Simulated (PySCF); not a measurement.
## Electronic structure of C$_{5}$H$_{11}$AlF$_{3}$N in real space

Input

```
{"job": {"kind": "nmr", "xc": "PBE0", "basis": "pcSseg-1"}, "charge": 0, "multiplicity": 1}
N      2.689593    -0.049371     0.104896
Al     1.004725    -1.152493     0.498887
C     -0.370807     0.361036     0.028137
C     -0.278933     1.681569     0.736706
F      0.684404     1.639709     1.716850
F     -1.420035     2.059818     1.381805
C     -1.002012     0.408744    -1.383267
C     -1.904741    -0.766225    -0.984212
C     -1.488116    -0.577923     0.463140
F     -0.884692    -1.755249     1.013896
H      2.781395     0.668972     0.820160
H      2.808046     0.376631    -0.810375
H      3.437500    -0.720531     0.244033
H      1.116432    -2.143971    -0.698515
H      1.450631    -1.412895     1.967114
H     -0.001773     2.510318     0.064326
H     -1.561849     1.323635    -1.580801
H     -0.321194     0.213802    -2.211923
H     -2.967167    -0.664338    -1.193439
H     -1.540410    -1.718984    -1.365444
H     -2.239917    -0.265312     1.187555
```

Run with:

```sh
OMP_NUM_THREADS=1 python probes_run.py task.json out
```

Geometry: GFN2-xTB.

Level of theory: PBE0/pcSseg-1, SCF density, gas phase, non-relativistic (PySCF 2.14.0).

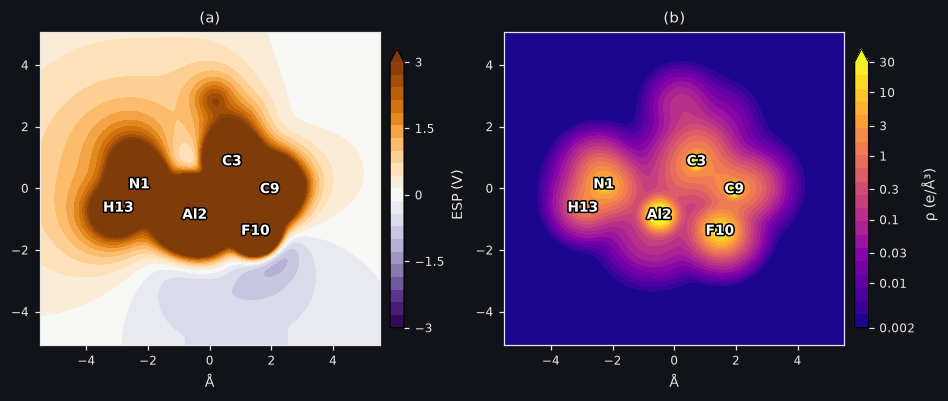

Figure 1. (a) electrostatic potential; (b) total electron density on the plane of atoms Al2, C3 and C9.

Q: What do the fields say about this system?

A: Atoms in the plane: N, Al, C, F and H. C–C (1.52 Å): the density is about 1.7 e/Å³ at the midpoint. Al–F (2.05 Å): the density is about 0.3 e/Å³ at the midpoint. Al–N (2.05 Å): the density is about 0.47 e/Å³ at the midpoint. C–Al (2.10 Å): ρ is about 0.55 e/Å³ halfway. N–H (1.01 Å): ρ is about 2.9 e/Å³ halfway. In this plane, outside the dense part of the molecule, the potential is most negative (−1.1 V) near F10.

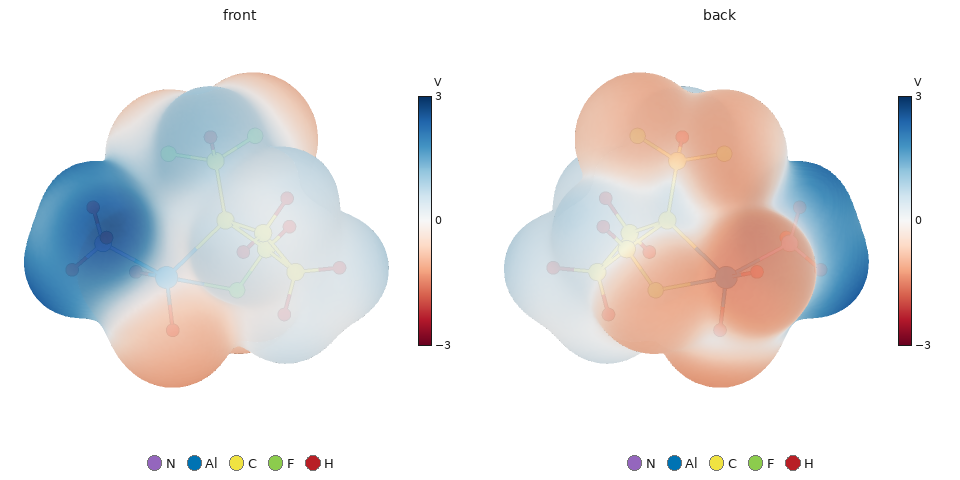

Figure 2. The molecular electrostatic potential painted on the density surface at 0.002 e/bohr³, seen from the front and from behind; red is negative and blue positive.

Q: Where is the surface potential most negative and most positive?

A: The most negative region (about −1.4 V) lies over H15, the most positive (about +2.5 V) over H12.

Q: How polar is the molecule by this calculation?

A: Its dipole moment is 4.64 D.

The PBE0/pcSseg-1 NMR shielding run behind this (21 atoms in its input) needed 1.7 min (wall time) on one thread of Intel Xeon at 2.7 GHz, with a peak memory of 1.1 GiB. The host was shared, so the time is rough.
